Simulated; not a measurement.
# Band-structure calculation of RuPbO3

RuPbO3 (P4/mmm, 5 atoms in the cell), computed with DFT PBE, scalar-relativistic, plane waves, PAW, no spin polarisation.

The structure was made by a generator, so it may or may not be a known phase.

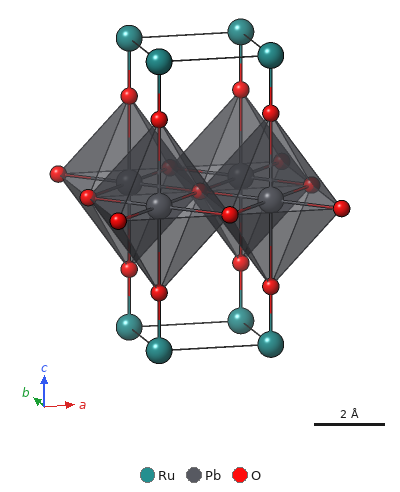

*The input geometry (polyhedral view of the cell of the calculation, seen slightly off an axis; polyhedra are completed across the faces of the cell). An atom can appear more than once, as a periodic image.*

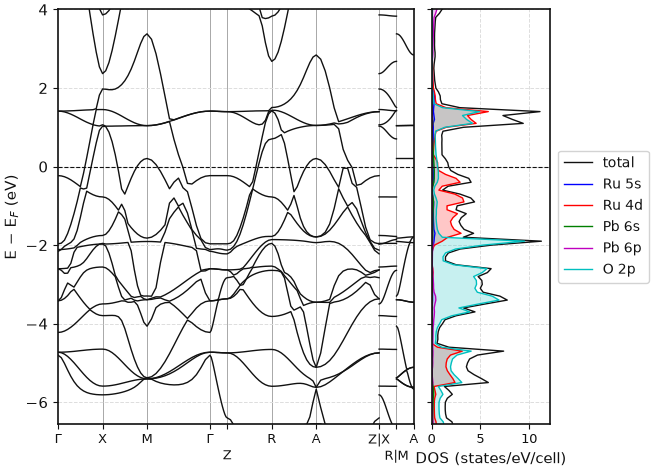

*Band structure along Γ–X–M–Γ–Z–R–A–Z|X–R|M–A and density of states (projected on Löwdin-orthogonalised atomic shells), with energies from the Fermi level.*

Bands cross the Fermi level: a metal at this level of theory.

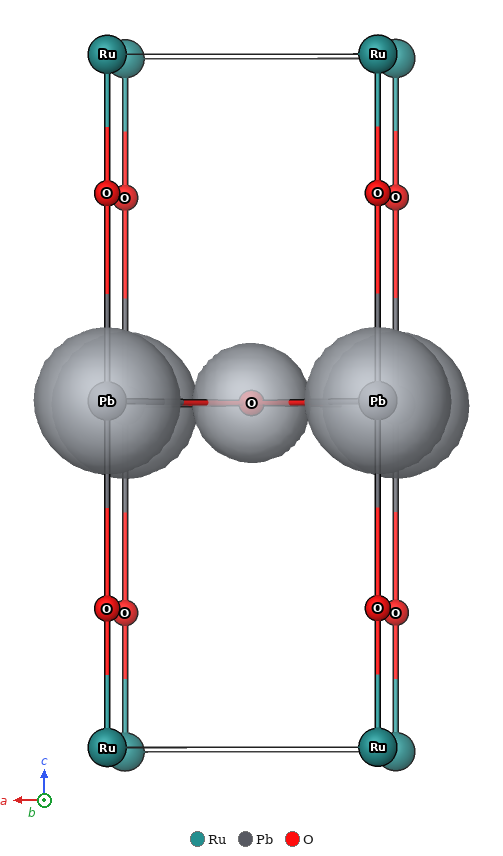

*Isosurface of the valence electron density at 1 e/Å³ (grey), seen at an oblique angle. Sticks mark near contacts. The outline is the cell set on symmetry axes.*

At this value the density breaks into separate islands; it holds about 70 % of the electrons treated as valence (semicore included). It is pinched off along the Pb–O (2.37 Å) and Pb–O (2.56 Å) contacts. On the grid the lowest density along these lines, outside the cores, is 1.7 e/Å³ (Ru–O, 1.72 Å), 0.41 e/Å³ (Pb–O, 2.37 Å) and 0.26 e/Å³ (Pb–O, 2.56 Å). Core electrons are frozen (PAW), so the fields are smoothed inside the atomic spheres.

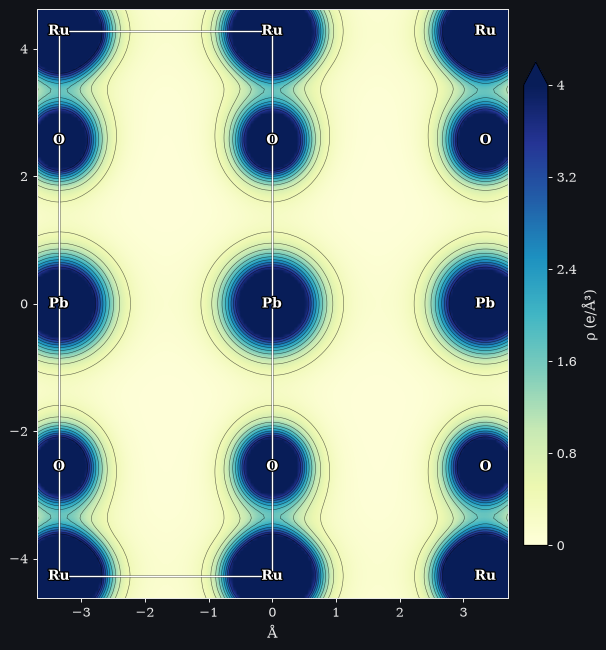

*Valence electron density on the (100) plane of the conventional cell.*

Atoms in the plane: Ru, Pb and O. Ru–O (1.72 Å): the density is about 1.8 e/Å³ at the midpoint. Pb–O (2.56 Å): ρ is about 0.27 e/Å³ halfway. Away from the nuclei the density in this plane falls to 0.02 e/Å³ at its lowest.

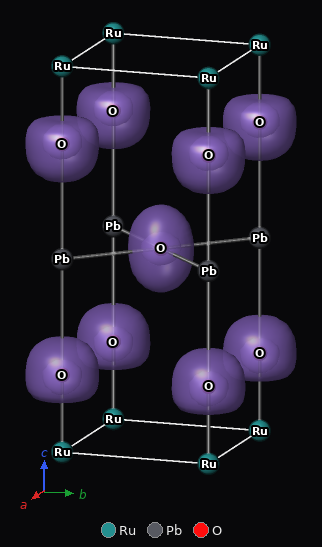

*Isosurface of the electron localisation function at 0.75 (purple), seen slightly off an axis. Only the valence region is drawn (cores and ρ < 0.01 e/Å³ removed). Sticks mark near contacts. The outline is the cell set on symmetry axes.*

Along the contacts the grid gives the following. Ru–O (1.72 Å): the ELF peaks at about 0.80 in the valence shell of O, 0.5 Å from its nucleus, and drops to about 0.30 between the two atoms. Pb–O (2.37 Å): the ELF is about 0.20 at the midpoint; a polar contact without a shared pair, in a metal.

The input that produced these results follows, with the program's output.

## Input
```yaml
crystal:
  lattice:
    - [3.3461859355, 0.0, 0.0]
    - [0.0, 3.3461859355, 0.0]
    - [0.0, 0.0, 8.5523353097]
  atoms:
    - { symbol: Ru, position: [0.0, 0.0, 0.0] }
    - { symbol: Pb, position: [0.0, 0.0, 0.5] }
    - { symbol: O, position: [0.0, 0.0, 0.2005498086] }
    - { symbol: O, position: [0.0, 0.0, 0.7994501914] }
    - { symbol: O, position: [0.5, 0.5, 0.5] }
basis:
  ecutwfc: 420
kpoints:
  mp_grid: { grid: [12, 12, 6] }
  band_path:
    path:
      - [[0.0, 0.0, 0.0], [0.0, 0.5, 0.0], [0.5, 0.5, 0.0], [0.0, 0.0, 0.0], [0.0, 0.0, 0.5], [0.0, 0.5, 0.5], [0.5, 0.5, 0.5], [0.0, 0.0, 0.5]]
      - [[0.0, 0.5, 0.0], [0.0, 0.5, 0.5]]
      - [[0.5, 0.5, 0.0], [0.5, 0.5, 0.5]]
    npoints: 14
hamiltonian:
  xc: pbe
scf:
  occupations: { method: gaussian, width: 0.1 }
  n_extra_bands: 12
output:
  forces: true
  stress: true
  eigenvalues: true
  populations: true
  dos: { projected: true, de: 0.02, nscf_kmesh: { grid: [15, 15, 8] } }
  bader: true
  write_density: true
  write_potential: true
  elf: true
  volumetric_format: npy
```

Command:
```bash
dft run input.yaml --threads 1 --pin off --max-ram 2560MiB --backend cpu --events-out ev --progress --plain --runs-dir out
```

## What the program printed
```
scf.n_extra_bands = 12 over 24 filled bands (N_el = 48.0): the run solves 36 bands
Engine: dft, x86_64-unknown-linux-gnu
Pseudopotentials: kind: paw
Pseudopotential: Ru, paw, valence charge 16, recommended cutoff 420 eV (normal), Ru.paw
Pseudopotential: Pb, paw, valence charge 14, recommended cutoff 420 eV (normal), Pb.paw
Pseudopotential: O, paw, valence charge 6, recommended cutoff 420 eV (normal), O.paw
Functional definition: PBE
  parameter kappa = 0.804
  parameter beta = 0.06672455060314922
  exchange = pbe_x(kappa = kappa, mu = beta*pi^2/3)
  correlation = pbe_c(beta = beta)
Crystal: 5 atoms, lattice volume = 95.760 Å³
Basis set: ecut = 420 eV, 1869 PW (Γ), exchange–correlation on 48×48×120 points (8 copies of the dense FFT grid, shifted against one another)
Bands: 36, of which v1, the nominal top of the filled ones, is band 24 counted from 1 (23 counted from 0)
Symmetry: 16 space group operations
Space group: P4/mmm (ITA 123), of the structure as read, at distance tolerance 4.6e-5 Å
k-points: 112 of 864
Non-local potential: Ru, projectors of the file, l = 0: 3, l = 1: 2, l = 2: 2, l = 3: 1
Non-local potential: Pb, projectors of the file, l = 0: 2, l = 1: 2, l = 2: 2, l = 3: 2
Non-local potential: O, projectors of the file, l = 0: 2, l = 1: 2, l = 2: 1
PAW form: soft (Blöchl's): semilocal exchange-correlation on the pseudo side does not see the compensation charge
PAW one-centre angular grid: Ru, 590 points (default); XC on 64 Gauss nodes
PAW one-centre angular grid: Pb, 590 points (default); XC on 64 Gauss nodes
PAW one-centre angular grid: O, 110 points (default); XC on 64 Gauss nodes
Initial density: superposition of atomic densities (neutral atoms: chi_scale 0, normalization atom), corrected by the library's trained network
Initial wavefunctions: pseudopotential atomic-orbital guess
Functional: x = pbe(κ = 0.804, μ = 0.2195149727645171), c = pbe(β = 0.06672455060314922)
SCF iter   1: F=—  HF=-19482.245949 eV  |F-HF|=—  |Δ(HF+E_count)|=         —  Δρ=9.68e-3  dr2=1.92e-1  ethr=1.77e-3  ⟨swp⟩=6.2  Hψ=18494  notcnv=0  defer=163
preconditioner: auto → LDOS  [metal: Δε(μ)=0.004 eV  Ē_g=15.501 eV  σ=0.100 eV  W_gap=0.02  n_scr=26 (ndim 8)  ℏωp=24.0 eV  f_vac=0.143  D(μ)=1.92/eV (n_scr^D=8)  β→1.0]
SCF iter   2: F=—  HF=-19482.238070 eV  |F-HF|=—  |Δ(HF+E_count)|=   7.88e-3  Δρ=4.87e-3  dr2=3.38e-2  ethr=4.01e-4  ⟨swp⟩=1.9  Hψ=5220  notcnv=0  defer=516
SCF iter   3: F=—  HF=-19482.240102 eV  |F-HF|=—  |Δ(HF+E_count)|=   2.03e-3  Δρ=3.89e-3  dr2=1.97e-2  ethr=7.04e-5  ⟨swp⟩=2.0  Hψ=5378  notcnv=0  defer=516
SCF iter   4: F=—  HF=-19482.238092 eV  |F-HF|=—  |Δ(HF+E_count)|=   2.01e-3  Δρ=9.37e-4  dr2=1.17e-3  ethr=4.11e-5  ⟨swp⟩=1.1  Hψ=3461  notcnv=0  defer=516
SCF iter   5: F=—  HF=-19482.237972 eV  |F-HF|=—  |Δ(HF+E_count)|=   1.19e-4  Δρ=2.64e-4  dr2=7.10e-5  ethr=2.43e-6  ⟨swp⟩=1.7  Hψ=3673  notcnv=0  defer=516
SCF iter   6: F=—  HF=-19482.237868 eV  |F-HF|=—  |Δ(HF+E_count)|=   1.05e-4  Δρ=4.48e-5  dr2=2.46e-6  ethr=1.48e-7  ⟨swp⟩=2.1  Hψ=4995  notcnv=0  defer=516
SCF iter   7: F=—  HF=-19482.237868 eV  |F-HF|=—  |Δ(HF+E_count)|=   2.74e-8  Δρ=1.12e-5  dr2=1.10e-7  ethr=5.12e-9  ⟨swp⟩=2.4  Hψ=5585  notcnv=0  defer=516
SCF iter   8: F=-19482.237868 eV  HF=-19482.237868 eV  |F-HF|=5.22e-9  |Δ(HF+E_count)|=   6.50e-9  Δρ=3.04e-6  dr2=7.29e-9  ethr=2.08e-10  ⟨swp⟩=14.6  Hψ=29596  notcnv=0
SCF 1 converged in 8 iterations: F = -19482.237868 eV  dr2 = 7.29e-9
  greatest PAW one-centre occupation: 0.997 electrons in one spin orbital (limit 2), on the Ru atom at site 0 (counted from 0), in its partial waves of l = 0
NSCF: frozen V_eff on 129 k-points
NSCF: frozen V_eff on 180 k-points
SCF converged after 8 iterations
Free energy (F): -19482.237868 eV
Harris-Foulkes:  -19482.237868 eV  (|F-HF|=5.22e-9)
Internal energy: -19482.228643 eV  (E = F + TS)
E sigma→0 (E₀):  -19482.233255 eV
Entropy (-TS):   -0.009225 eV (-1.845 meV/atom)
Fermi energy:    6.232157 eV
--- Per-component energies (eV) ---
  E_band       = -463.226764
  E_kinetic    = 1314.537899
  E_local      = -4897.617993  (includes V_loc(G=0)·N_el)
  E_nonlocal   = 838.855351
  E_hartree    = 1793.066862
  E_xc         = -625.774844
  E_vxc        = -644.456653  (∫ρ·V_xc dr)
  E_paw        = -14338.683930  (= ΣΔE_a)
  E_vpaw       = -660.684275  (= ΣTr[D̂ρ^β])
  E_aug_tail   = 0.007071  (compensation charges beyond the density's cutoff)
  E_ewald      = -3566.619058
  E_smearing   = -0.009225  (= −TS)
  E_closure    = 0.000000  (closes the sum)
  Σ components = -19482.237868   (vs F -19482.237868, Δ=0.00e0)
--- Forces (eV/Å), atoms counted from 1 ---
  atom   1  Ru    -0.00000000     0.00000000     0.00000000
  atom   2  Pb    -0.00000000     0.00000000     0.00000000
  atom   3  O      0.00000000     0.00000000     0.00026277
  atom   4  O      0.00000000     0.00000000    -0.00026277
  atom   5  O      0.00000000     0.00000000     0.00000000
  max |Σ_I F_I| component: 2.83e-29 eV/Å
--- Stress (GPa, compression-positive) ---
       -0.010921       0.000000       0.000000
        0.000000      -0.010921       0.000000
        0.000000       0.000000       0.008389
  P = ⅓ Tr σ = -0.0045 GPa (-0.045 kbar)
--- Band table (eV; the first three rows and the last of 112) ---
  k-point 0: bands = ["-67.1423", "-38.4589", "-36.4983", "-36.4983", "-12.8629", "-12.2487", "-11.4217", "-10.2172", "-9.8589", "-9.8589", "-9.7694", "-9.4021", "-1.1806", "1.4268", "1.5046", "1.5046", "2.0084", "2.8127", "2.8127", "3.6309", "3.6309", "4.0740", "4.1184", "4.2650", "6.0016", "7.6445", "7.6445", "10.9274", "13.2984", "13.3511", "16.2465", "16.2465", "16.3950", "16.4071", "18.8063", "19.5388"]
  k-point 1: bands = ["-67.1422", "-38.4587", "-36.4983", "-36.4983", "-12.8509", "-12.2489", "-11.4537", "-10.2172", "-9.8589", "-9.8589", "-9.7694", "-9.3749", "-1.1055", "0.8793", "1.5001", "1.5001", "2.5474", "2.8252", "2.8252", "3.6237", "3.6237", "4.0470", "4.1347", "4.2649", "6.0016", "7.6409", "7.6409", "10.8075", "12.6703", "14.1465", "16.2613", "16.2613", "16.3987", "16.4770", "18.8758", "19.5338"]
  k-point 2: bands = ["-67.1422", "-38.4588", "-36.4983", "-36.4983", "-12.8258", "-12.2493", "-11.5173", "-10.2172", "-9.8589", "-9.8589", "-9.7694", "-9.3223", "-0.8870", "0.2147", "1.4915", "1.4915", "2.8509", "2.8509", "3.1473", "3.6086", "3.6086", "4.0171", "4.1293", "4.2649", "6.0016", "7.6341", "7.6341", "10.5465", "12.3074", "14.8728", "16.2913", "16.2913", "16.3823", "16.7976", "18.7652", "19.0399"]
  k-point 111: bands = ["-67.1373", "-38.4516", "-36.5405", "-36.5405", "-12.6408", "-12.2855", "-11.3637", "-9.9725", "-9.9725", "-9.7028", "-9.6424", "-8.1891", "-0.3177", "0.5639", "0.6101", "0.6101", "1.1203", "1.1203", "2.7775", "2.7775", "4.2954", "4.4389", "4.4410", "6.4378", "7.2791", "7.2791", "9.0740", "12.7529", "12.7529", "12.7956", "12.7956", "12.9122", "15.2328", "15.4339", "16.0671", "16.0671"]
--- Löwdin populations: 5 sites ---
  site symbol       q [e]
     0     Ru     15.2839
     1     Pb     12.8681
     2      O      6.4676
     3      O      6.4676
     4      O      6.7261
  spilling = 0.003886 (of n_electrons = 48.000000)
--- Bader charges: 5 sites ---
  site symbol  charge [e]  shift [e]
     0     Ru      1.1216     0.0075
     1     Pb      1.5225     0.0004
     2      O     -0.7931     0.0037
     3      O     -0.7931     0.0037
     4      O     -1.0579     0.0004
  estimated error of the sums over rays = 3.3e-4 e
```

## File bader_charges.tsv
```
# site	symbol	x_ang	y_ang	z_ang	partial_charge_e	electrons	volume_ang3	relative_density_drop	shared_charge_e	partial_wave_shift_e
# quadrature_error_electrons = 3.3e-4
0	Ru	0.0000	0.0000	0.0000	1.12155	42.87845	23.31	-	1.12155	0.00747
1	Pb	0.0000	0.0000	4.2762	1.52245	80.47755	19.53	-	1.52245	0.00038
2	O	0.0000	0.0000	1.7152	-0.79305	8.79305	18.16	-	-0.79305	0.00373
3	O	0.0000	0.0000	6.8372	-0.79305	8.79305	18.16	-	-0.79305	0.00373
4	O	1.6731	1.6731	4.2762	-1.05790	9.05790	16.26	-	-1.05790	0.00038
```

## File populations.tsv
```
# site	symbol	l	j	q
# orbitals = lowdin
# n_electrons = 48.000000
# spilling = 0.003886
0	Ru	0_4S	-	1.979660
0	Ru	0_5S	-	0.659820
0	Ru	1_4P	-	5.993588
0	Ru	2_4D	-	6.650871
1	Pb	0_6S	-	1.682626
1	Pb	1_6P	-	1.195162
1	Pb	2_5D	-	9.990347
2	O	0_2S	-	1.832950
2	O	1_2P	-	4.634699
3	O	0_2S	-	1.832950
3	O	1_2P	-	4.634699
4	O	0_2S	-	1.831398
4	O	1_2P	-	4.894725
```

## Key numbers

| quantity | value |
| --- | --- |
| outcome | converged |
| space group (tolerance 0.01 Å) | P4/mmm (123) |
| electrons treated | 48 |
| free energy | −19482.2379 eV |
| Fermi energy | 6.232 eV |
| gap on the k-point mesh | none (metallic) |
| pressure | 0.00 GPa |
| largest force (length of the vector) | under 0.001 eV/Å |
| hardware | 1 thread of Intel Xeon @ 2.50GHz (Skylake/Cascade Lake), 128 GiB of memory available, shared host |
| wall time | 1.8 min |
| peak memory | 0.73 GiB |

## Notes

Spin–orbit coupling is left out, which matters for Pb.
